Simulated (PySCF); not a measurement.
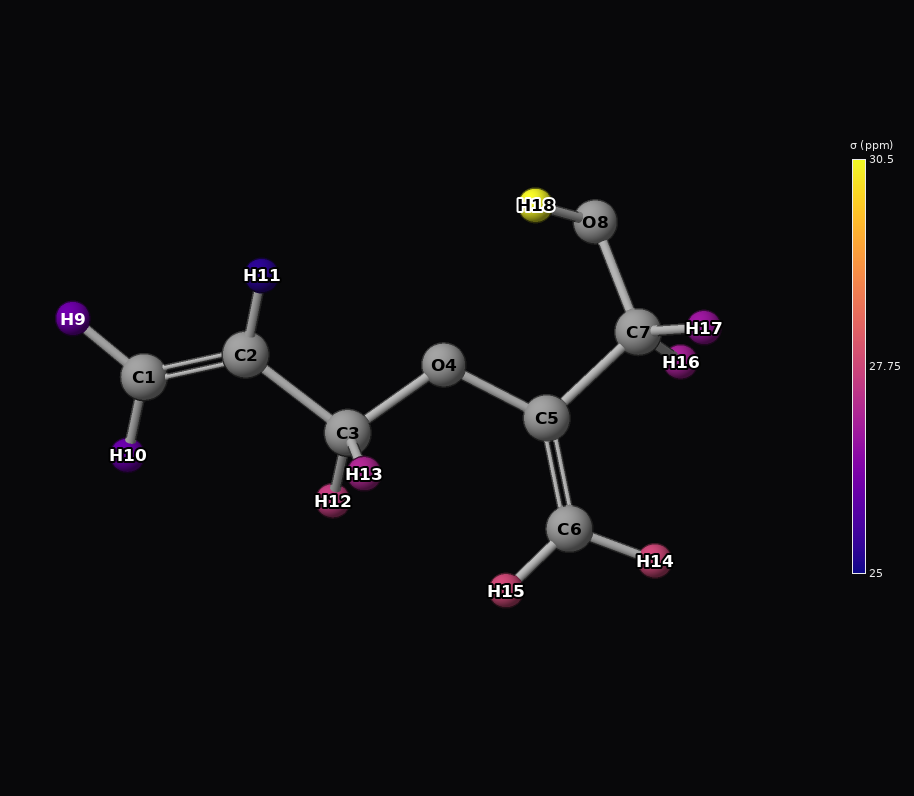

Atoms are coloured by their isotropic NMR shieldings (H only, the others grey). Geometry: an image of a reaction path computed with GFN2-xTB, not a minimum. Properties computed with GIAO PBE0/pcSseg-1 NMR shielding, non-relativistic, gas phase (PySCF 2.14.0).

### Which H atom is the most shielded (lowest chemical shift)?

H18 (30.44 ppm).

### Which H atom is the least shielded (highest chemical shift)?

H11 (25.29 ppm).

### How wide is the range of H shifts?

5.15 ppm.

Give the isotropic NMR shieldings of the H atoms atom by atom.

```csv
atom,σ (ppm)
H9,26.15
H10,26.08
H11,25.29
H12,27.58
H13,27.17
H14,27.76
H15,27.78
H16,27.03
H17,26.85
H18,30.44
```

Time and hardware: the PBE0/pcSseg-1 NMR shielding run behind this (18 atoms in its input) took 25 s of wall time on one thread of AMD EPYC 7R43, with a peak memory of 0.83 GiB. The host was shared, so the time is rough.
